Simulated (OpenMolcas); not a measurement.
# SiH2S2 (SMILES [SiH2]1SS1), step by step

We compute a series of 11 runs (HF/ANO-R1, CASSCF(10,10)/ANO-R1, CASPT2[IPEA 0](10,10)/ANO-R1, SC-NEVPT2(9,10)/ANO-R1, PC-NEVPT2(10,10)/ANO-R1, MC-PDFT[tOreLYP](10,10)/ANO-R1, CASPT2(10,10)/ANO-R1) of H2S2Si. 

The calculation is run with OpenMolcas 26.06.

## Step 1: Starting point

SiH2S2 has 5 atoms, charge 0, and is taken as a singlet. SMILES: `[SiH2]1SS1`. The shape is that of a GFN2-xTB optimisation.

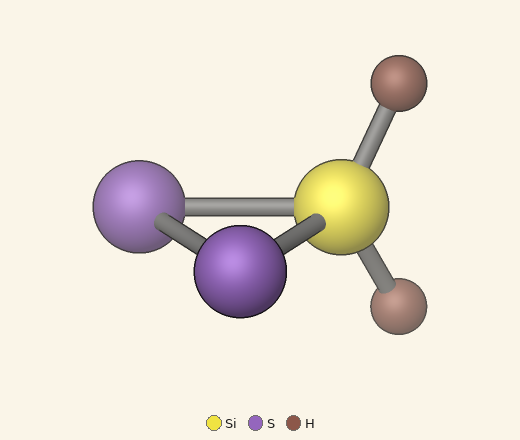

The structure, seen from a chosen angle (silicon yellow, sulfur purple, hydrogen brown).

## Step 2: A single-point energy at HF/ANO-R1 (sfX2C) (run 1)

step1.inp reads:

```
* H2S2Si Hartree-Fock

&GATEWAY
 Coord
 5
 angstrom
 Si      -0.288540       0.264830      -0.233730
 S        1.701500      -0.289310       0.270630
 S        0.053120      -1.316600       1.146110
 H       -0.721820      -0.158060      -1.544480
 H       -0.744260       1.499150       0.361470
 Basis=ANO-R1
 Group=NoSym

&SEWARD

&SCF
 PrOrbitals=0
```

Launch:

```
$ export MOLCAS_MEM=1860
$ pymolcas step1.inp > step1.log
```

Standard output:

```text
--- Start Module: gateway ---
[...]
--- Stop Module: gateway /rc=_RC_ALL_IS_WELL_ ---
--- Start Module: seward ---
[...]
      Basis functions           64
--- Stop Module: seward /rc=_RC_ALL_IS_WELL_ ---
[...]
--- Start Module: scf ---
[...]
       Convergence after  11 Iterations
[...]
::    Total SCF energy                              -1087.9828477164
[...]
      Total spin, S                                     0.0000000000
[...]
      Total electronic charge=   48.000000
      Total            charge=   -0.000000
[...]
      Dipole Moment (debye):
      Origin of the operator (angstrom)=    0.4955   -0.4533    0.3999
                   X= -1.7930E+00               Y=  1.6438E+00               Z= -1.4506E+00           Total=  2.8322E+00
      Quadrupole Moment (debye*angstrom):
[...]
--- Stop Module: scf /rc=_RC_ALL_IS_WELL_ ---
[...]
```

Wall time 7.5 s (1 thread of Arm Neoverse V1, shared host); peak memory 0.42 GiB.

## Step 3: The excited states at CASSCF(10,10)/ANO-R1 (sfX2C, 2 states averaged) (run 2)

step2.input reads:

```
* H2S2Si CASSCF
>>> EXPORT MOLCAS_PRINT=2

&GATEWAY
  Coord
  5
  angstrom
  Si      -0.288540       0.264830      -0.233730
  S        1.701500      -0.289310       0.270630
  S        0.053120      -1.316600       1.146110
  H       -0.721820      -0.158060      -1.544480
  H       -0.744260       1.499150       0.361470
  Basis=ANO-R1
  Group=NoSym

&SEWARD

&RASSCF
  FileOrb=$CurrDir/step1.ScfOrb
  Spin=1
  Nactel=10 0 0
  Inactive=19
  Ras2=10
  CIRoot=2 2 1
  OrbListing=NoCore
```

Launch:

```
$ export MOLCAS_MEM=1860
$ pymolcas step2.input > step2.log
```

Standard output:

```text
--- Start Module: gateway ---
[...]
--- Stop Module: gateway /rc=_RC_ALL_IS_WELL_ ---
--- Start Module: seward ---
[...]
      Basis functions           64
--- Stop Module: seward /rc=_RC_ALL_IS_WELL_ ---
[...]
--- Start Module: rasscf ---
[...]
      Number of active orbitals                 10
[...]
      Spin quantum number                      0.0
[...]
      Active orbitals                           10
[...]
      Number of CSFs                         19404
[...]
      Number of root(s) required                 2
[...]
 ###    WARNING: Large orbital rotation.                                     ###
 ###############################################################################
      Molecular orbital  27 of symmetry 1 MO space 2  weight is    0.373767
[...]
 ###    WARNING: Large orbital rotation.                                     ###
 ###############################################################################
      Molecular orbital  29 of symmetry 1 MO space 2  weight is    0.200123
[...]
      Convergence after 26 iterations
[...]
      printout of CI-coefficients larger than  0.05 for root  1
      energy=   -1088.062427
      conf/sym  1111111111     Coeff  Weight
             1  2222200000  -0.96529 0.93179
           151  u22d20ud00   0.06675 0.00446
           207  2022220000   0.11282 0.01273
           278  2u22ud000d   0.06520 0.00425
           303  2u2u2d0d00   0.05882 0.00346
[...]
      Natural orbitals and occupation numbers for root  1
      sym 1:   1.977684   1.946876   1.991489   1.964556   1.979691   0.053755   0.020265   0.028707   0.013383   0.023594
      Natural orbitals and occupation numbers for root  2
      sym 1:   1.979272   1.958087   1.959294   1.968138   1.023538   1.019527   0.019560   0.031613   0.020191   0.020779
      ************************************************************************************************************************
      *                                                    Final results                                                     *
[...]
::    RASSCF root number  1 Total energy:  -1088.06242678
::    RASSCF root number  2 Total energy:  -1087.92960865
[...]
      Total electronic charge=   48.000000
      Total            charge=   -0.000000
[...]
      Dipole Moment (debye):
      Origin of the operator (angstrom)=    0.4955   -0.4533    0.3999
                   X= -1.5975E+00               Y=  1.4628E+00               Z= -1.2910E+00           Total=  2.5216E+00
      Quadrupole Moment (debye*angstrom):
[...]
--- Stop Module: rasscf /rc=_RC_ALL_IS_WELL_ ---
[...]
```

Wall time 20 s (1 thread of Arm Neoverse V1, shared host); peak memory 0.42 GiB.

Runs 3 to 5 aren't shown in full; the table further down has their settings and results.

## Step 4: The vertical excitations at PC-NEVPT2(10,10)/ANO-R1 (sfX2C, pt2 variant QD-PC-NEVPT2, 2 states averaged) (run 6)

step6.input reads:

```
* H2S2Si NEVPT2
&GATEWAY
Coord
5
angstrom
Si      -0.288540       0.264830      -0.233730
S        1.701500      -0.289310       0.270630
S        0.053120      -1.316600       1.146110
H       -0.721820      -0.158060      -1.544480
H       -0.744260       1.499150       0.361470
Basis = ANO-R1
Group = NoSym
&SEWARD
&RASSCF
FileOrb = $CurrDir/step2.RasOrb
Spin = 1
Nactel = 10 0 0
Inactive = 19
Ras2 = 10
CIRoot = 2 2 1
OrbListing = NoCore
&CASPT2
PC-NEVPT2
Multistate = all
```

Launch:

```
$ export MOLCAS_MEM=1860
$ pymolcas step6.input > step6.log
```

Standard output:

```text
--- Start Module: gateway ---
[...]
--- Stop Module: gateway /rc=_RC_ALL_IS_WELL_ ---
[...]
      Basis functions           64
[...]
--- Start Module: rasscf ---
[...]
      Number of active orbitals                 10
[...]
      Spin quantum number                      0.0
[...]
      Active orbitals                           10
[...]
      Number of CSFs                         19404
[...]
      Number of root(s) required                 2
[...]
      Convergence after  6 iterations
[...]
      printout of CI-coefficients larger than  0.05 for root  1
      energy=   -1088.062427
      conf/sym  1111111111     Coeff  Weight
             1  2222200000  -0.96529 0.93179
           151  u22d20ud00   0.06675 0.00446
           207  2022220000   0.11282 0.01273
           278  2u22ud000d   0.06520 0.00425
           303  2u2u2d0d00   0.05883 0.00346
[...]
      Natural orbitals and occupation numbers for root  1
      sym 1:   1.977684   1.946875   1.991491   1.964556   1.979692   0.053756   0.020263   0.028707   0.013383   0.023594
      Natural orbitals and occupation numbers for root  2
      sym 1:   1.979272   1.958087   1.959295   1.968138   1.023539   1.019528   0.019559   0.031613   0.020191   0.020779
      ************************************************************************************************************************
      *                                                    Final results                                                     *
[...]
::    RASSCF root number  1 Total energy:  -1088.06242665
::    RASSCF root number  2 Total energy:  -1087.92960879
[...]
      Total electronic charge=   48.000000
      Total            charge=   -0.000000
[...]
      Dipole Moment (debye):
      Origin of the operator (angstrom)=    0.4955   -0.4533    0.3999
                   X= -1.5976E+00               Y=  1.4629E+00               Z= -1.2910E+00           Total=  2.5217E+00
      Quadrupole Moment (debye*angstrom):
[...]
--- Stop Module: rasscf /rc=_RC_ALL_IS_WELL_ ---
[...]
--- Start Module: caspt2 ---
[...]
::    QD-PC-NEVPT2 Root  1     Total energy:  -1088.36462444
::    QD-PC-NEVPT2 Root  2     Total energy:  -1088.24294085
[...]
::    QD-SC-NEVPT2 Root  1     Total energy:  -1088.36236767
::    QD-SC-NEVPT2 Root  2     Total energy:  -1088.23899104
[...]
--- Stop Module: caspt2 /rc=_RC_ALL_IS_WELL_ ---
[...]
```

Wall time 41 s (1 thread of Arm Neoverse V1, shared host); peak memory 0.42 GiB.

Runs 7 to 10 aren't shown in full; the table further down has their settings and results.

## Step 5: The vertical excitations at CASPT2(10,10)/ANO-R1 (sfX2C, ipea shift 0.25 Eh, pt2 variant XDW, 2 states averaged, weight exponent 10) (run 11)

step11.input reads:

```
>>> EXPORT MOLCAS_PRINT=2

&GATEWAY
 COORD
 5
 angstrom
 Si      -0.288540       0.264830      -0.233730
 S        1.701500      -0.289310       0.270630
 S        0.053120      -1.316600       1.146110
 H       -0.721820      -0.158060      -1.544480
 H       -0.744260       1.499150       0.361470
 BASIS=ANO-R1
 GROUP=NoSym

&SEWARD

&RASSCF
 FILEORB=$CurrDir/step2.RasOrb
 SPIN=1
 NACTEL=10 0 0
 INACTIVE=19
 RAS2=10
 CIROOT=2 2 1
 ORBLISTING=NoCore

&CASPT2
 XMULTISTATE=all
 DWMS=10
 DWTYPE=2
 IPEA=0.25
 IMAGINARY=0.2
```

Launch:

```
$ export MOLCAS_MEM=1860
$ pymolcas step11.input > step11.log
```

Standard output:

```text
--- Start Module: gateway ---
[...]
--- Stop Module: gateway /rc=_RC_ALL_IS_WELL_ ---
[...]
      Basis functions           64
[...]
--- Start Module: rasscf ---
[...]
      Number of active orbitals                 10
[...]
      Spin quantum number                      0.0
[...]
      Active orbitals                           10
[...]
      Number of CSFs                         19404
[...]
      Number of root(s) required                 2
[...]
      Convergence after  6 iterations
[...]
      printout of CI-coefficients larger than  0.05 for root  1
      energy=   -1088.062427
      conf/sym  1111111111     Coeff  Weight
             1  2222200000  -0.96529 0.93179
           151  u22d20ud00   0.06675 0.00446
           207  2022220000   0.11282 0.01273
           278  2u22ud000d   0.06520 0.00425
           303  2u2u2d0d00   0.05883 0.00346
[...]
      Natural orbitals and occupation numbers for root  1
      sym 1:   1.977684   1.946875   1.991491   1.964556   1.979692   0.053756   0.020263   0.028707   0.013383   0.023594
      Natural orbitals and occupation numbers for root  2
      sym 1:   1.979272   1.958087   1.959295   1.968138   1.023539   1.019528   0.019559   0.031613   0.020191   0.020779
      ************************************************************************************************************************
      *                                                    Final results                                                     *
[...]
::    RASSCF root number  1 Total energy:  -1088.06242665
::    RASSCF root number  2 Total energy:  -1087.92960879
[...]
      Total electronic charge=   48.000000
      Total            charge=   -0.000000
[...]
      Dipole Moment (debye):
      Origin of the operator (angstrom)=    0.4955   -0.4533    0.3999
                   X= -1.5976E+00               Y=  1.4629E+00               Z= -1.2910E+00           Total=  2.5217E+00
      Quadrupole Moment (debye*angstrom):
[...]
--- Stop Module: rasscf /rc=_RC_ALL_IS_WELL_ ---
[...]
--- Start Module: caspt2 ---
[...]
      Total energy:           -1088.2495963304
[...]
      Reference weight:           0.87635
[...]
::    XDW-CASPT2 Root  1     Total energy:  -1088.37037197
::    XDW-CASPT2 Root  2     Total energy:  -1088.24959633
[...]
--- Stop Module: caspt2 /rc=_RC_ALL_IS_WELL_ ---
[...]
```

Wall time 32 s (1 thread of Arm Neoverse V1, shared host); peak memory 0.42 GiB.

## Step 6: The series

```
run                                                                                                     level      starting guess         task  partner   energy (Eh)  dipole moment (D) of the reference  wall time
  1                                                                                         HF/ANO-R1 (sfX2C)                   –       energy     base  -1087.982848                                2.83      7.5 s
  2                                                           CASSCF(10,10)/ANO-R1 (sfX2C, 2 states averaged)  orbitals of step 1      excited     base  -1088.062427                                2.57       20 s
  3                                                           CASSCF(10,10)/ANO-R1 (sfX2C, 2 states averaged)  orbitals of step 2      excited     base  -1088.062427                                2.57       14 s
  4   CASPT2[IPEA 0](10,10)/ANO-R1 (sfX2C, fock type G1, ipea shift 0 Eh, pt2 variant XMS, 2 states averaged)  orbitals of step 2      excited     base  -1088.374911                                2.57       32 s
  5                                                     SC-NEVPT2(9,10)/ANO-R1 (sfX2C, pt2 variant SC-NEVPT2)  orbitals of step 2       energy   cation  -1088.071362                                   –       29 s
  6                              PC-NEVPT2(10,10)/ANO-R1 (sfX2C, pt2 variant QD-PC-NEVPT2, 2 states averaged)  orbitals of step 2      excited     base  -1088.364624                                2.57       41 s
  7                                                 MC-PDFT[tOreLYP](10,10)/ANO-R1 (sfX2C, 2 states averaged)  orbitals of step 2      excited     base  -1089.850746                                2.57       17 s
  8    CASPT2(10,10)/ANO-R1 (sfX2C, ipea shift 0.25 Eh, pt2 variant MS, real shift 0.2 Eh, 2 states averaged)  orbitals of step 2      excited     base  -1088.368255                                2.57       32 s
  9                                                   CASSCF(10,10)/ANO-R1 (sfX2C, root 2, 2 states averaged)  orbitals of step 2     optimise     base  -1088.020598                                   –     16 min
 10                                                                              CASSCF(10,10)/ANO-R1 (sfX2C)  orbitals of step 2  frequencies     base  -1088.085888                                2.32     17 min
 11  CASPT2(10,10)/ANO-R1 (sfX2C, ipea shift 0.25 Eh, pt2 variant XDW, 2 states averaged, weight exponent 10)  orbitals of step 2      excited     base  -1088.370372                                2.57       32 s
```

## Step 7: Results

| quantity | value |
| --- | --- |
| run 11, CASPT2(10,10)/ANO-R1: energy of the lowest of 2 roots | -1088.37037 Eh |
| run 11, CASPT2(10,10)/ANO-R1: dipole moment (CASSCF density) | 2.57 D |
| run 11, CASPT2(10,10)/ANO-R1: lowest excitation energy within this active space | 3.29 eV |

All runs together took 36 min, the longest 17 min.
